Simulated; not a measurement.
# Phonons of TiO2 (Rutile, P4_2/mnm) against volume, part 2 of 3

Aim: how do the optical modes of TiO2 (Rutile, P4_2/mnm) move with volume?

DFT PBE, scalar-relativistic, plane waves, PAW; PAW set soft_1.

So far. Step 3 (Tight relaxation): The largest force component left is 0.024 meV/Å and the pressure is 0.005 GPa, within the tolerances set. The cell now holds 10.65 Å³/atom.

### Step 4. Modes at rest

The modes at rest are the reference of the series, and the response to a field gives the dielectric tensor and the Born charges.

The input, input.yaml:

```yaml
crystal:
  lattice:
    - [4.64353032, 0.0, 0.0]
    - [0.0, 4.64353032, 0.0]
    - [0.0, 0.0, 2.9636894479]
  atoms:
    - { symbol: O, position: [0.3051201455, 0.3051201455, 0.0] }
    - { symbol: O, position: [0.1948798545, 0.8051201455, 0.5] }
    - { symbol: O, position: [0.6948798545, 0.6948798545, 0.0] }
    - { symbol: O, position: [0.8051201455, 0.1948798545, 0.5] }
    - { symbol: Ti, position: [0.0, 0.0, 0.0] }
    - { symbol: Ti, position: [0.5, 0.5, 0.5] }
kpoints:
  mp_grid: { grid: [8, 8, 12] }
hamiltonian:
  xc: pbe
  pseudopotentials: { kind: paw, paw: { folder: soft_1 } }
scf:
  occupations: { method: fixed }
output:
  eigenvalues: true
phonons:
  method: dfpt
  dielectric: true
  rigid_motions: translations
  raman: true
```

Command:

```
$ dft run input.yaml --threads 4 --pin off --max-ram 16384MiB --backend cpu --events-out ev --progress --plain --runs-dir out
```

Numbers of over 12 decimals in the logs are rounded to 6 here.

What it wrote:

```text
[...]
Crystal: 6 atoms, lattice volume = 63.904 Å³
Basis set: ecut = 420 eV, 1241 PW (Γ), exchange–correlation on 64×64×40 points (8 copies of the dense FFT grid, shifted against one another)
Bands: 30, of which v1, the nominal top of the filled ones, is band 24 counted from 1 (23 counted from 0)
Symmetry: 16 space group operations
k-points: 388 of 768 (irreducible under 1 space group operation, time reversal used)
[...]
SCF iter   1: F=—  HF=-7277.486833 eV  |F-HF|=—  |Δ(HF+E_count)|=         —  Δρ=6.20e-2  dr2=2.40e0  ethr=3.10e-3  ⟨swp⟩=3.8  Hψ=37126  notcnv=0  defer=816
[...]
SCF iter  11: F=-7277.319715 eV  HF=-7277.319715 eV  |F-HF|=3.18e-11  |Δ(HF+E_count)|=  5.37e-11  Δρ=2.69e-7  dr2=4.18e-11  ethr=1.00e-12  ⟨swp⟩=10.9  Hψ=60801  notcnv=0
SCF 1 converged in 11 iterations: F = -7277.319715 eV  dr2 = 4.18e-11
[...]
DFPT response loops at Γ: preconditioner auto → Resta (q_TF=auto, 2.601 Å⁻¹)  ε∞=5.7 (no band partly filled); β = 1.00, the filter's whole step (`scf.mixing.beta` (0.50) is not read by the response loops at its default; to damp them type it under 1.00, their step now; it binds the ground state too); Broyden in place of MSR1
── the response to a field inside a basis, on 10×10×16 k-points: an SCF that follows is theirs, and a resumed run solves both again ──
Bands: 25, of which v1, the nominal top of the filled ones, is band 24 counted from 1 (23 counted from 0)
k-points: 120 of 1600
[...]
Eigensolver: Dense (120 Hₖ)
SCF iter   1: F=—  HF=-7277.305475 eV  |F-HF|=—  |Δ(HF+E_count)|=         —  Δρ=3.36e-4  dr2=1.38e-5  ethr=1.00e-1
[...]
SCF iter   7: F=-7277.305486 eV  HF=-7277.305486 eV  |F-HF|=1.46e-11  |Δ(HF+E_count)|=  1.85e-10  Δρ=2.07e-7  dr2=3.01e-11  ethr=1.00e-12
SCF 1 converged in 7 iterations: F = -7277.305486 eV  dr2 = 3.01e-11
[...]
SCF converged after 11 iterations
Free energy (F): -7277.319715 eV
[...]
Internal energy: -7277.319715 eV  (E = F + TS)
E sigma→0 (E₀):  -7277.319715 eV
Fermi energy:    8.682076 eV
[...]
--- Band table (eV; the first three rows and the last of 388) ---
  k-point 0: bands = [... 20 lower, 8.0294, 8.2635, 8.2635, 8.6821, 10.5457, 10.8298, 11.0981, 11.1742, ... 2 higher]
  k-point 1: bands = [... 20 lower, 7.7267, 8.1244, 8.1244, 8.6578, 10.7270, 10.9005, 11.0462, 11.2623, ... 2 higher]
  k-point 2: bands = [... 20 lower, 7.0454, 7.7535, 7.7535, 8.5505, 10.9376, 11.0499, 11.1016, 11.4889, ... 2 higher]
  k-point 387: bands = [... 20 lower, 7.4781, 7.4781, 8.0188, 8.0188, 11.2419, 11.2419, 11.8546, 11.8546, ... 2 higher]
--- Phonons (Γ-DFPT): 4 representative perturbations + reference, on 388 of 768 k-points (Σ response iterations 13) ---
  k mesh reduced under 1 symmetry operation, with k and −k counted as one. Each operation leaves every solved perturbation unchanged. A smaller set is not considered because the run solves the response to a homogeneous field
  ASR residual: 1.625e-4 → 0.000e0 eV/Å²; symmetrization residual: 7.646e-6 eV/Å²
  ASR residual per site (eV/Å²): 1.40e-4 1.40e-4 1.40e-4 1.40e-4 1.63e-4 1.63e-4
  Γ frequencies (cm⁻¹): -107.82 -76.75 -76.75 -38.79 0.00 0.00 0.00 150.06 354.40 354.40 355.82 417.18 429.29 429.29 469.22 469.22 567.14 771.06
  ε∞ (high-frequency dielectric tensor):
        7.321518     0.000000     0.000000
        0.000000     7.321518     0.000000
        0.000000     0.000000     8.904154
  softest optical mode at Γ: -107.82 cm⁻¹; the repairs (sum rule, projections) moved no ω² at Γ by more than (2.18 cm⁻¹)²
  Born effective charges Z* (e; rows j = field, columns β = displacement):
    site 0:
        -3.10823   -1.77536   -0.00000
        -1.77536   -3.10823   -0.00000
        -0.00000   -0.00000   -3.87528
    site 1:
        -3.10823    1.77536    0.00000
         1.77536   -3.10823   -0.00000
        -0.00000   -0.00000   -3.87528
    site 2:
        -3.10823   -1.77536   -0.00000
        -1.77536   -3.10823   -0.00000
        -0.00000   -0.00000   -3.87528
    site 3:
        -3.10823    1.77536    0.00000
         1.77536   -3.10823   -0.00000
        -0.00000   -0.00000   -3.87528
    site 4:
         6.21645    1.01451    0.00000
         1.01451    6.21645    0.00000
         0.00000    0.00000    7.75057
    site 5:
         6.21645   -1.01451    0.00000
        -1.01451    6.21645    0.00000
         0.00000    0.00000    7.75057
  Z* charge neutrality: 2.497e-3 e pre-enforcement
  solved inside a basis spanned on kpoints, on 10×10×16 k-points: ε∞ is read to err by 2.7e-2, Z* by 2.5e-2 e (field_mesh: kpoints solves on kpoints); Z* is corrected for what the basis lacks
  Raman tensors (in the event stream and the table raman_tensors.tsv): an entry may err by 1.3e-2 Å², one of the second-order susceptibility by 1.5e-18 pm/V (basis, points and sum rule); their sum over the sites missed zero by 3.553e-15 Å² ahead of its enforcement
  optical modes at Γ without the LO–TO term, one row a degenerate level:
      ω (cm⁻¹)  modes    IR ((D/Å)²/amu)  static Raman (Å⁴/amu)  depolarisation
       -107.82      1           144.5295                 0.0000               —
        -76.75      2           191.5865                 0.0000               —
        -38.79      1             0.0000                 0.0000               —
        150.06      1             0.0000                 0.4824           0.750
        354.40      2             3.2030                 0.0000               —
        355.82      1             0.0000                 0.0000               —
        417.18      1             0.0000                 0.0000               —
        429.29      2             0.0000               595.3664           0.750
        469.22      2            29.5092                 0.0000               —
        567.14      1             0.0000              1629.0972           0.294
        771.06      1             0.0000                 0.0960           0.750
  optical modes at Γ + LO–TO along q̂ = [1.0000, 0.0000, 0.0000]:
      ω (cm⁻¹)  modes    IR ((D/Å)²/amu)  static Raman (Å⁴/amu)  depolarisation
       -107.82      1           144.5295                 0.0000               —
        -76.75      1            95.7932                 0.0000               —
        -38.79      1             0.0000                 0.0000               —
        150.06      1             0.0000                 0.4824           0.750
        348.46      1             0.4845                 0.0000               —
        354.40      1             1.6015                 0.0000               —
        355.82      1             0.0000                 0.0000               —
        417.18      1             0.0000                 0.0000               —
        420.06      1             4.2890                 0.0000               —
        429.29      2             0.0000               595.3664           0.750
        469.22      1            14.7546                 0.0000               —
        567.14      1             0.0000              1629.0972           0.294
        743.80      1           107.3758                 0.0000               —
        771.06      1             0.0000                 0.0960           0.750
  optical modes at Γ + LO–TO along q̂ = [0.0000, 1.0000, 0.0000]:
      ω (cm⁻¹)  modes    IR ((D/Å)²/amu)  static Raman (Å⁴/amu)  depolarisation
       -107.82      1           144.5295                 0.0000               —
        -76.75      1            95.7932                 0.0000               —
        -38.79      1             0.0000                 0.0000               —
        150.06      1             0.0000                 0.4824           0.750
        348.46      1             0.4845                 0.0000               —
        354.40      1             1.6015                 0.0000               —
        355.82      1             0.0000                 0.0000               —
        417.18      1             0.0000                 0.0000               —
        420.06      1             4.2890                 0.0000               —
        429.29      2             0.0000               595.3664           0.750
        469.22      1            14.7546                 0.0000               —
        567.14      1             0.0000              1629.0972           0.294
        743.80      1           107.3758                 0.0000               —
        771.06      1             0.0000                 0.0960           0.750
  optical modes at Γ + LO–TO along q̂ = [0.0000, 0.0000, 1.0000]:
      ω (cm⁻¹)  modes    IR ((D/Å)²/amu)  static Raman (Å⁴/amu)  depolarisation
        -76.75      2           191.5865                 0.0000               —
        -38.79      1             0.0000                 0.0000               —
        150.06      1             0.0000                 0.4824           0.750
        354.40      2             3.2030                 0.0000               —
        355.82      1             0.0000                 0.0000               —
        417.18      1             0.0000                 0.0000               —
        429.29      2             0.0000               595.3664           0.750
        469.22      2            29.5092                 0.0000               —
        567.14      1             0.0000              1629.0972           0.294
        728.09      1           144.5295                 0.0000               —
        771.06      1             0.0000                 0.0960           0.750
```

Wall time 2.6 min (4 threads of AMD EPYC 9R45, shared host); peak memory 3.4 GiB.

Numbers from this step:

```
sum-rule residual before enforcement                    : 1.63e-4 eV/Å²
miss of the charge sum rule                             : 0.002497 e
estimated error of the dielectric tensor                : 0.02665
estimated error of the Born charges                     : 0.02481 e
point group                                             : 4/mmm
highest optical mode at the zone centre (no LO-TO term) : 771.1 cm⁻¹
lowest optical zone-centre mode                         : -107.8 cm⁻¹
mean high-frequency dielectric constant                 : 7.849
largest Born charge (third of the trace)                : 6.728 e
top of the zone-centre spectrum with the field          : 771.1 cm⁻¹
```

Without the LO-TO term. Patterns of degenerate modes are one choice out of their space. Modes at Γ, with each element's share of the kinetic energy (negative means imaginary):

| mode | frequency (cm⁻¹) | symmetry | O % | Ti % |
| --- | --- | --- | --- | --- |
| 1 | -107.8 | A2u | 60 | 40 |
| 2 | -76.8 | Eu | 55 | 45 |
| 3 | -76.8 | Eu | 55 | 45 |
| 4 | -38.8 | B1u | 0 | 100 |
| 5 | 0.0 | acoustic | 40 | 60 |
| 6 | 0.0 | acoustic | 40 | 60 |
| 7 | 0.0 | acoustic | 40 | 60 |
| 8 | 150.1 | B1g | 100 | 0 |
| 9 | 354.4 | Eu | 57 | 43 |
| 10 | 354.4 | Eu | 57 | 43 |
| 11 | 355.8 | B1u | 100 | 0 |
| 12 | 417.2 | A2g | 100 | 0 |
| 13 | 429.3 | Eg | 100 | 0 |
| 14 | 429.3 | Eg | 100 | 0 |
| 15 | 469.2 | Eu | 48 | 52 |
| 16 | 469.2 | Eu | 48 | 52 |
| 17 | 567.1 | A1g | 100 | 0 |
| 18 | 771.1 | B2g | 100 | 0 |

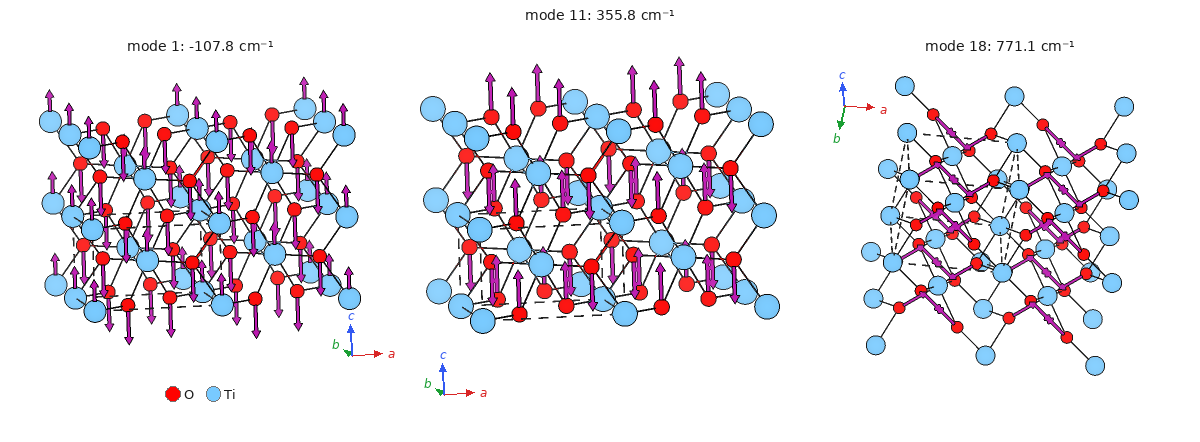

Displacement patterns of modes 1, 11 and 18 at Γ; arrows are exaggerated. 2×2×2 cells are drawn. Some periodic images of atoms are drawn too.

Optical modes at the zone centre, without and with the macroscopic field of the longitudinal modes; each column is sorted by frequency, so a row need not hold one and the same mode. Modes with and without the field, by row:

| rank among optical modes | no field (cm⁻¹) | q along (1, 0, 0) (cm⁻¹) | q along (0, 0, 1) (cm⁻¹) |
| --- | --- | --- | --- |
| 1 | -107.8 | -107.8 | -76.8 |
| 2 | -76.8 | -76.8 | -76.8 |
| 3 | -76.8 | -38.8 | -38.8 |
| 4 | -38.8 | 150.1 | 150.1 |
| 5 | 150.1 | 348.5 | 354.4 |
| 6 | 354.4 | 354.4 | 354.4 |
| 7 | 354.4 | 355.8 | 355.8 |
| 8 | 355.8 | 417.2 | 417.2 |
| 9 | 417.2 | 420.1 | 429.3 |
| 10 | 429.3 | 429.3 | 429.3 |
| 11 | 429.3 | 429.3 | 469.2 |
| 12 | 469.2 | 469.2 | 469.2 |
| 13 | 469.2 | 567.1 | 567.1 |
| 14 | 567.1 | 743.8 | 728.1 |
| 15 | 771.1 | 771.1 | 771.1 |

Born charge (rows field, columns displacement) (e), principal values of the symmetric part by kind of site:

| atom | atoms with these values | low | middle | high | mean |
| --- | --- | --- | --- | --- | --- |
| O1 | 4 | -4.88 | -3.88 | -1.33 | -3.36 |
| Ti5 | 2 | 5.20 | 7.23 | 7.75 | 6.73 |

In full for O1:

```
-3.11 -1.78  0.00
-1.78 -3.11  0.00
 0.00  0.00 -3.88
```

High-frequency dielectric tensor:

```
7.32 0.00 0.00
0.00 7.32 0.00
0.00 0.00 8.90
```

Transverse modes; imaginary modes are left out. Lines of the infrared spectrum (strongest = 100):

| position (cm⁻¹) | relative intensity |
| --- | --- |
| 150 | 0.0 |
| 354 | 11 |
| 356 | 0.0 |
| 417 | 0.0 |
| 429 | 0.0 |
| 469 | 100 |
| 567 | 0.0 |
| 771 | 0.0 |

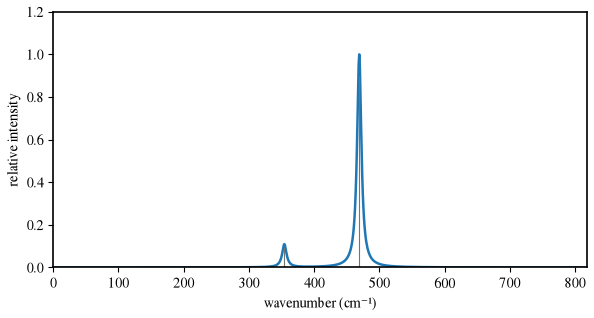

The infrared spectrum, broadened with Lorentzians of width 8 cm⁻¹; bars mark the lines.

Activity x (w_L - w)^4 (n + 1)/w, 532 nm, 300 K; imaginary modes are left out; the tensors are static ones, while 532 nm light lies above the computed direct gap, where resonance would change the heights; modes without the macroscopic field alone. Raman lines, with heights relative to the strongest:

| position (cm⁻¹) | relative intensity |
| --- | --- |
| 150 | 0.2 |
| 354 | 0.0 |
| 356 | 0.0 |
| 417 | 0.0 |
| 429 | 53 |
| 469 | 0.0 |
| 567 | 100 |
| 771 | 0.0 |

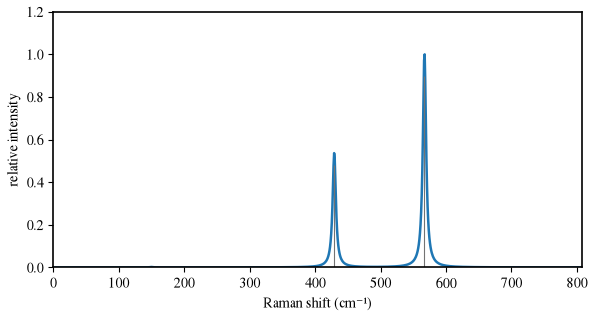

The Raman spectrum, broadened with Lorentzians of width 6 cm⁻¹; bars mark the lines.

Before it was imposed, the acoustic sum rule was missed by 1.6e-4 eV/Å² and the charge sum rule by 0.0025 e. Small misses are needed for a sound result but don't prove that mesh and cutoff are converged. The lowest optical mode is imaginary, 107.8i cm⁻¹, so the energy falls along it.

### Step 5. Relaxation of a member: 1.06 times the volume at rest

The cell is set to 1.06 times the volume at rest, and shape and atoms relax at that volume.

The input, input.yaml:

```yaml
crystal:
  lattice:
    - [4.7520228511, 0.0, 0.0]
    - [0.0, 4.7520228511, 0.0]
    - [0.0, 0.0, 2.9997018409]
  atoms:
    - { symbol: O, position: [0.3070574492, 0.3070574492, 0.0] }
    - { symbol: O, position: [0.1929425508, 0.8070574492, 0.5] }
    - { symbol: O, position: [0.6929425508, 0.6929425508, 0.0] }
    - { symbol: O, position: [0.8070574492, 0.1929425508, 0.5] }
    - { symbol: Ti, position: [0.0, 0.0, 0.0] }
    - { symbol: Ti, position: [0.5, 0.5, 0.5] }
kpoints:
  mp_grid: { grid: [8, 8, 12] }
hamiltonian:
  xc: pbe
  pseudopotentials: { kind: paw, paw: { folder: soft_1 } }
scf:
  occupations: { method: fixed }
output:
  forces: true
  stress: true
  eigenvalues: true
relax:
  adjacent_minimum: "off"
  f_tol: 0.001
  max_steps: 60
  cell: { stress_tol: 0.01, fix: [volume] }
```

What it wrote:

```text
[...]
Crystal: 6 atoms, lattice volume = 67.738 Å³
Basis set: ecut = 420 eV, 1315 PW (Γ), exchange–correlation on 64×64×48 points (8 copies of the dense FFT grid, shifted against one another)
Bands: 30, of which v1, the nominal top of the filled ones, is band 24 counted from 1 (23 counted from 0)
Symmetry: 16 space group operations
[...]
k-points: 105 of 768
[...]
cell:  # Å, volume = 67.7384 Å³
    - [4.762036, 0, 0.0]
    - [0, 4.762036, 0.0]
    - [0.0, 0.0, 2.987100]
  atoms:
    - { symbol: O, position: [0.308221, 0.308221, 0.0] }
    - { symbol: O, position: [0.191779, 0.808221, 0.5] }
    - { symbol: O, position: [0.691779, 0.691779, 0.0] }
    - { symbol: O, position: [0.808221, 0.191779, 0.5] }
    - { symbol: Ti, position: [0, 0, 0.0] }
    - { symbol: Ti, position: [0.5, 0.5, 0.5] }
[key lines of the parts left out:]
SCF converged after 7 iterations
Free energy (F): -7277.192754 eV
Fermi energy:    7.738000 eV
P = ⅓ Tr σ = -9.8916 GPa (-98.916 kbar)
```

Wall time 7.7 s (4 threads); peak memory 0.63 GiB.

Relaxation path:

| step | energy less that of the first step (eV) | largest force component (eV/Å) | pressure (GPa) | volume (Å³) |
| --- | --- | --- | --- | --- |
| 1 | 0.0000 | 0.0788 | -10.63 | 67.74 |
| 2 | -0.0013 | 0.0604 | -10.44 | 67.74 |
| 3 | -0.0028 | 0.0094 | -9.88 | 67.74 |
| 4 | -0.0028 | 0.0028 | -9.90 | 67.74 |
| 5 | -0.0028 | 0.0000 | -9.90 | 67.74 |
| 6* | -0.0029 | 0.0001 | -9.90 | 67.74 |
| 7 | -0.0029 | 0.0000 | -9.89 | 67.74 |
| 8* | -0.0029 | 0.0000 | -9.89 | 67.74 |

Relaxation steps marked * repeat the geometry before them on a plane-wave basis chosen anew for their cell, so energy and pressure can jump there.

Forces are held to the 16 operations that the run works with; a distortion that breaks them can't arise in this run.

| conventional cell, symmetrised | before | after | change |
| --- | --- | --- | --- |
| a (Å) | 4.752 | 4.762 | +0.2 % |
| b (Å) | 4.752 | 4.762 | +0.2 % |
| c (Å) | 3.000 | 2.987 | -0.4 % |
| volume (Å³/atom) | 11.29 | 11.29 | -0.0 % |

The relaxed structure:

```cif
data_structure
_symmetry_space_group_name_H-M 'P 1'
_symmetry_Int_Tables_number 1
_cell_length_a 4.7620
_cell_length_b 4.7620
_cell_length_c 2.9871
_cell_angle_alpha 90.000
_cell_angle_beta 90.000
_cell_angle_gamma 90.000
_cell_volume 67.74
loop_
_atom_site_label
_atom_site_type_symbol
_atom_site_fract_x
_atom_site_fract_y
_atom_site_fract_z
_atom_site_occupancy
O1 O 0.30822 0.30822 0.00000 1
O2 O 0.19178 0.80822 0.50000 1
O3 O 0.69178 0.69178 0.00000 1
O4 O 0.80822 0.19178 0.50000 1
Ti5 Ti 0.00000 0.00000 0.00000 1
Ti6 Ti 0.50000 0.50000 0.50000 1
```

Numbers from this step:

```yaml
pressure: -9.892 GPa
gap_on_the_k_mesh: 1.887 eV
volume_per_atom: 11.29 Å³
```

The largest force component left is 0.0073 meV/Å, at a pressure of -9.89 GPa.

[end of part 2 of 3]

[Logs are printed without paths, hosts, clocks, repeated set-up lines and the standing remarks that a program may print on its own settings, such as how far it seeks lower states.]

[Hosts, paths, dates, database ids (printed as entryN), source tags and the programs' standing remarks are cut or masked in the printed files.]
